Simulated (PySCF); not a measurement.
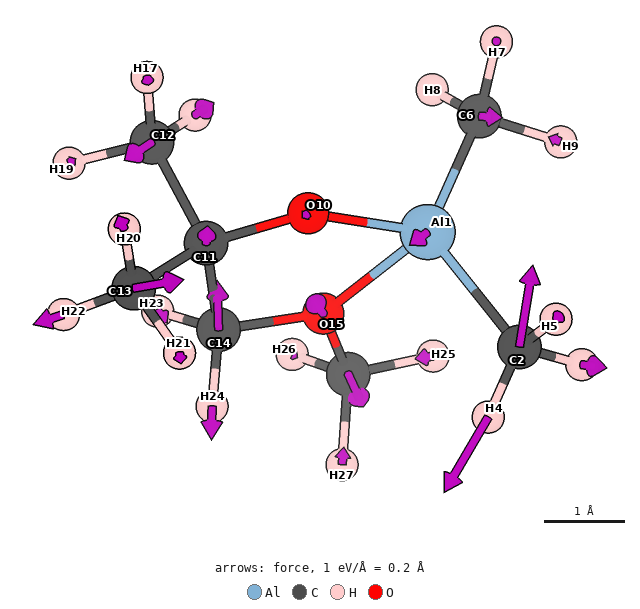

Starting geometry of C7H17AlO2 with the computed forces as purple arrows. The picture is a ball-and-stick view, seen at a tilt.

The start comes from GFN2-xTB. Its atoms were then displaced at random by about 0.03 Å.

Method: PySCF, PBE0-D3(BJ)/def2-SVP geometry optimisation, gas phase. 

Q: What follows when this structure is relaxed?

A: It isn't relaxed: the largest force vector, on an H atom, is 5.67 eV/Å. The final displacements have little in common with the starting forces (cosine between the two patterns 0.12). An H atom moves most after the best rigid fit: 0.84 Å. Largest moves by element: H 0.84 Å, C 0.23 Å, O 0.16 Å, Al 0.11 Å. Near-neighbour distances that change, for instance: C–H 0.984 → 1.103 Å, C–O 1.335 → 1.412 Å, C–C 1.594 → 1.524 Å, C–H 1.043 → 1.101 Å. Bond angles that change, for instance: H–C–H 116.1° → 108.5°, Al–C–H 119.9° → 112.3°, C–C–H 104.9° → 112.2°. Among other motions, torsion angles change about Al–C by about 30°. The energy falls by 117.5 kJ/mol in 23 geometry steps. Cost: 8.3 min on 2 threads of Intel(R) Xeon(R) Platinum 8259CL CPU @ 2.50GHz, with other jobs on the host.
